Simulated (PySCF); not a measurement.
## Electronic structure of C2H8O2Si3 in real space

Input

```
{"job": {"kind": "uv", "xc": "PBE0", "basis": "def2-SVPD", "nstates": 8, "ntriplets": 3}, "charge": 0, "multiplicity": 1}
O     -1.002946    -2.687276    -0.534349
Si    -0.449318    -1.537005     0.464148
C      0.814456    -0.448609    -0.350938
C      1.640145     0.268781    -0.869949
Si     2.894979     1.367455    -1.667535
O     -1.684879    -0.574466     0.905323
Si    -2.430224     0.630181     1.681408
H     -1.553145    -2.483452    -1.286121
H      0.051563    -2.276798     1.607795
H      4.179544     0.662014    -1.695167
H      2.446522     1.667676    -3.030985
H      2.999188     2.598848    -0.878994
H     -1.751039     1.881612     1.348850
H     -3.798071     0.584881     1.168624
H     -2.361188     0.354148     3.115977
```

Command:

```sh
OMP_NUM_THREADS=1 python probes_run.py task.json out
```

Geometry: GFN2-xTB.

Theory: PBE0/def2-SVPD, SCF density, gas phase in PySCF 2.14.0.

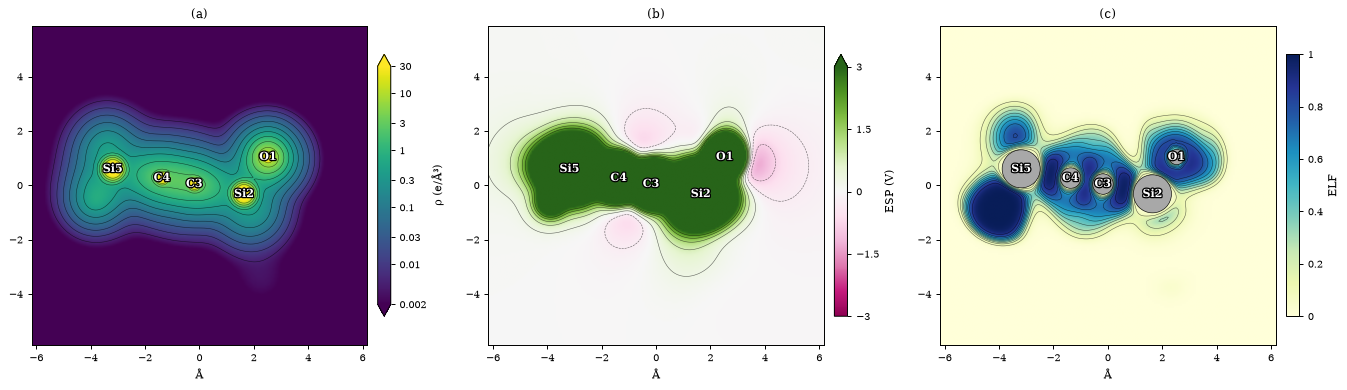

Figure 1. (a) electron density; (b) molecular electrostatic potential; (c) ELF on the plane of atoms O1, Si2 and C3. Grey discs cover the atomic cores in the ELF map.

Q: Read the bonding off the picture.

A: The section cuts through O, Si and C sites. C–C (1.21 Å): ρ at the midpoint is about 2.7 e/Å³; the ELF peaks at about 0.85 between the atoms (a multiple bond). Si–O (1.62 Å): ρ at the midpoint is about 1.2 e/Å³; the ELF peaks at about 0.90 between the atoms: a polar covalent bond. C–Si (1.85 Å): the density is about 0.93 e/Å³ at the midpoint; the ELF peaks at about 0.95 between the atoms: a shared electron pair. The ELF also peaks beside O1, away from the bonds: lone-pair regions. In this plane, outside the dense part of the molecule, the potential is most negative (−1.3 V) near O1.

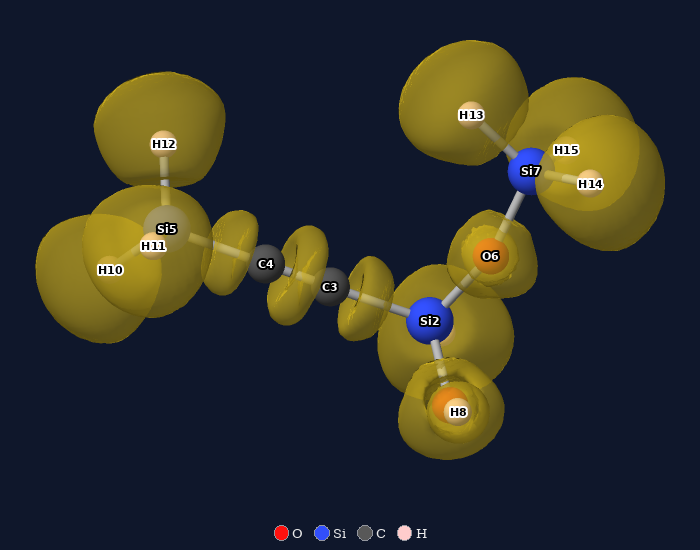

Figure 2. Isosurface of the electron localisation function at 0.8 (yellow), seen at a tilt. Core shells and regions of very low density are left out.

Q: Where are the electrons localised?

A: The ELF exceeds this value in one region between bonded C–C atoms (shared pairs), two regions between bonded C–Si atoms (shared pairs), seven regions around hydrogen nuclei, one region wrapped around O (its lone pairs, merged into a ring or cap) and one joined region spread over several atoms (H, O), in which their bonds and any lone pairs are merged.

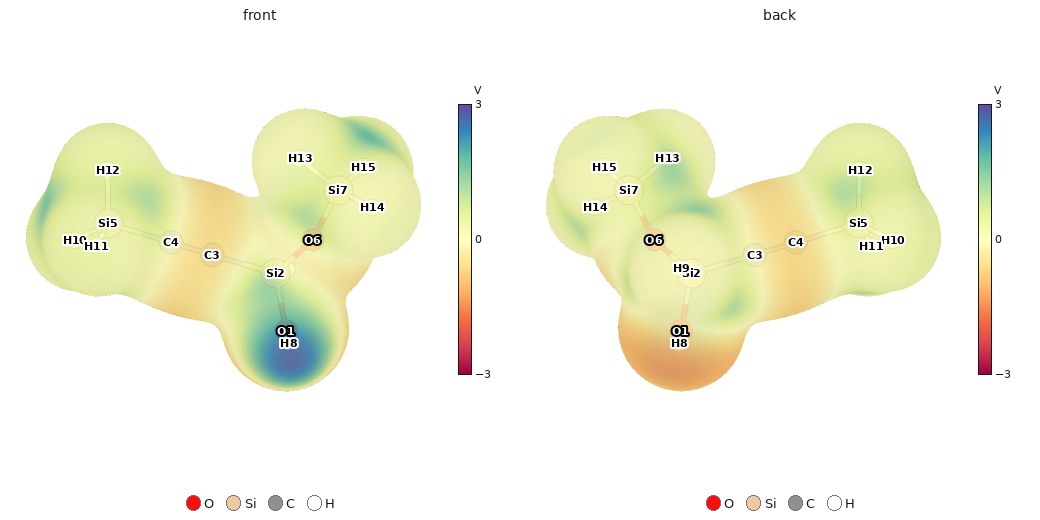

Figure 3. The molecular electrostatic potential painted on the density surface at 0.002 e/bohr³, seen from the front and from behind; red is negative and blue positive.

Q: Describe the electrostatic potential map.

A: The most negative region (about −1.3 V) lies over O1, the most positive (about +2.6 V) over H8. O1 is a likely acceptor of a hydrogen bond.

Q: How polar is the molecule by this calculation?

A: Its dipole moment is 1.44 D.

Cost: the TDDFT PBE0/def2-SVPD run behind this (15 atoms in its input) took 94 s (wall time) on one thread of Arm Neoverse N1, with a peak memory of 0.9 GiB. The host was shared with other jobs.
